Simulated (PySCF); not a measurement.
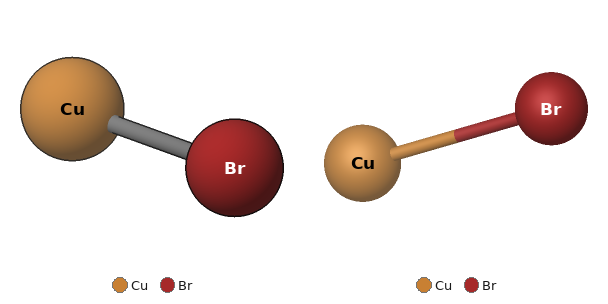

Simulated data, not a measurement (program: PySCF).

Both panels show the same species.

The species is neutral and a spin singlet.

Question: Give the formula.

Answer: CuBr, 2 atoms: 1 copper and 1 bromine.

Question: What is the point group of this geometry?

Answer: C∞v.

Question: How many bonds of each kind are drawn?

Answer: 1 Br–Cu.

Run time: the PBE0-D3(BJ)/def2-SVP geometry optimisation behind this (2 atoms in its input) took 5.6 s of wall time on one thread (processor not recorded).
